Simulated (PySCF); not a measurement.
**Frequency calculation of AlH$_{3}$O**

- system: AlH$_{3}$O
- method: RKS PBE0-D4/def2-SVP, density fitting (PySCF 2.14.0)

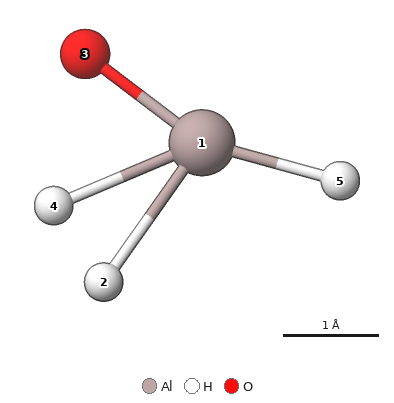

The input geometry (ball-and-stick view, seen at a tilt; atoms are numbered from 1 in the order of the input). Sticks mark near contacts.

The input
```python
import json, numpy as np
from pyscf import gto, scf, dft, mp, cc
EV, BOHR = 27.211386245988, 0.529177210903
mol = gto.M(atom="""
Al -0.528300 -0.106400 0.213500
H 0.793800 0.678200 -0.829800
O 0.455300 -1.092400 0.978200
H 1.125000 -0.033700 -0.199200
H -1.845700 0.554300 -0.162700
""", basis="def2-svp", charge=0, spin=0, max_memory=7225, verbose=0)
def mean_field(mol, dm=None):
    mf = dft.RKS(mol, xc="pbe0").density_fit()
    mf.conv_tol = 1e-9; mf.grids.level = 4
    mf.kernel(dm0=dm)
    if not mf.converged: mf = mf.newton().run(mf.mo_coeff, mf.mo_occ)
    assert mf.converged
    return mf
def d4(mol):
    from pyscf.dispersion.dftd4 import DFTD4Dispersion
    real = gto.M(atom=[(mol.atom_pure_symbol(i), mol.atom_coord(i)) for i in range(5)], unit='B', charge=mol.charge, spin=None, basis='def2-svp', verbose=0)
    r = DFTD4Dispersion(real, xc="pbe0", atm=True).get_dispersion(grad=True); return r["energy"], r["gradient"]
def energy_and_gradient(mol, dm=None):
    mf = mean_field(mol, dm); e, g = d4(mol)
    return mf, (mf.e_tot + e) * EV, (mf.nuc_grad_method().kernel()[:5] + g) * EV / BOHR
out = {}
from pyscf.hessian import thermo
mf = mean_field(mol); n = mol.natm; h = mf.Hessian().kernel(); x0 = mol.atom_coords()
for i in range(n):
    for a in range(3):
        g = []
        for s in (1, -1):
            x = x0.copy(); x[i, a] += s * 0.005; g.append(d4(mol.set_geom_(x, unit='B', inplace=False))[1])
        h[i, :, a, :] += (g[0] - g[1]) / 0.01
for i in range(n): h[i, i] -= h[i].sum(0)  # translational sum rule: the analytic Hessian lacks the grid's response
w = thermo.harmonic_analysis(mol, h, imaginary_freq=False)['freq_wavenumber']; r = w[w > 0] * 1.239842e-4; T = [298.15, 498.15, 698.15, 898.15]
print("Vibrations: " + " ".join(f"{a:.2f}" for a in w) + f" cm⁻¹, zero-point energy {r.sum() / 2:.6f} eV")
A = [r.sum() / 2 + 8.617333e-5 * t * np.log(1 - np.exp(-r / 8.617333e-5 / t)).sum() for t in T]
out.update(energy=(mf.e_tot + d4(mol)[0]) * EV, converged=True, hessian=(h.transpose(0, 2, 1, 3).reshape(3 * n, -1) * EV / BOHR**2).round(5).tolist(), temperatures=T, free_energy=A)
out['s2'] = mf.spin_square()[0]; out['nelec'] = mol.nelec
print(f"Total energy {out['energy']:.6f} eV, <S^2> {out['s2']:.4f}")
json.dump(out, open("out.json", "w"), default=float)
```

Launched with:
```bash
OMP_NUM_THREADS=4 python run.py
```

Log
```
Vibrations: -1129.12 288.40 458.68 867.44 1169.90 1272.73 1666.08 1936.54 2220.56 cm⁻¹, zero-point energy 0.612502 eV
Total energy -8681.417667 eV, <S^2> 0.0000
```

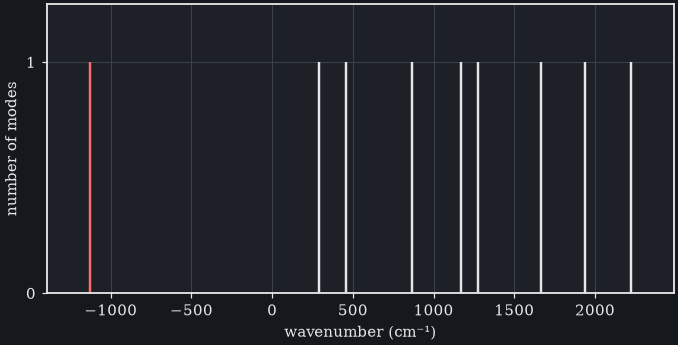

Harmonic vibrational wavenumbers from the force constants; neighbouring modes closer than 15 cm⁻¹ are counted in one stick, and imaginary ones are drawn at negative wavenumbers. 9 modes from 1129i to 2221 cm⁻¹, 1 imaginary beyond 8i (1129i cm⁻¹): a first-order saddle point, if the geometry is stationary.

Key numbers

```csv
quantity,value
outcome,converged
total energy,−8681.4177 eV
hardware,"4 threads of AMD EPYC, 23 GiB of memory available, shared host"
wall time,8.4 s (CPU time 27 s)
peak memory,0.7 GiB
```
